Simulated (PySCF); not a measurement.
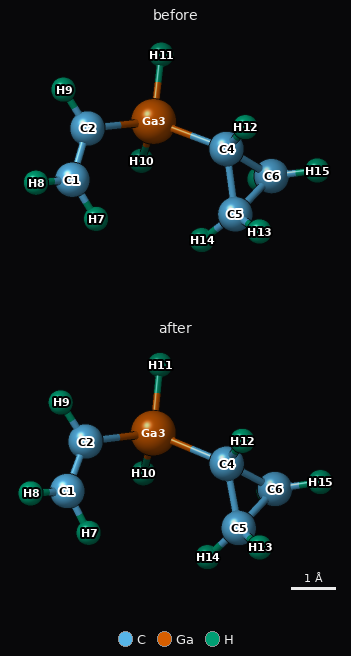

The structure of C$_{5}$H$_{10}$Ga (charge −1) before (top) and after (bottom) a relaxation, at one scale.

The picture is a ball-and-stick view, seen at a tilt.

The start comes from UFF.

All numbers below come from PBE0-D3(BJ)/def2-SVP geometry optimisation, gas phase in PySCF 2.14.0, density-fitted response routines. 

What changed between the two?

Answer. The atom that moves furthest after the best rigid fit is an H atom (0.21 Å). By element the largest moves are H 0.21 Å, C 0.14 Å, Ga 0.04 Å. Among the contacts that change: C–Ga 1.978 → 2.034 Å, C–H 1.085 → 1.105 Å, C–C 1.517 → 1.501 Å, Ga–H 1.610 → 1.626 Å. Among the angles between lasting bonds that change: H–C–H 122.5° → 113.3°, Ga–C–H 123.3° → 117.1°, Ga–C–C 115.2° → 120.7°. The energy falls by 6.29 kcal/mol in 6 geometry steps.

Limits of the set-up: the basis has no diffuse functions, which an anion needs.

Run time: the PBE0-D3(BJ)/def2-SVP geometry optimisation behind this (16 atoms in its input) took 2 min (wall time) on one thread (processor not recorded).
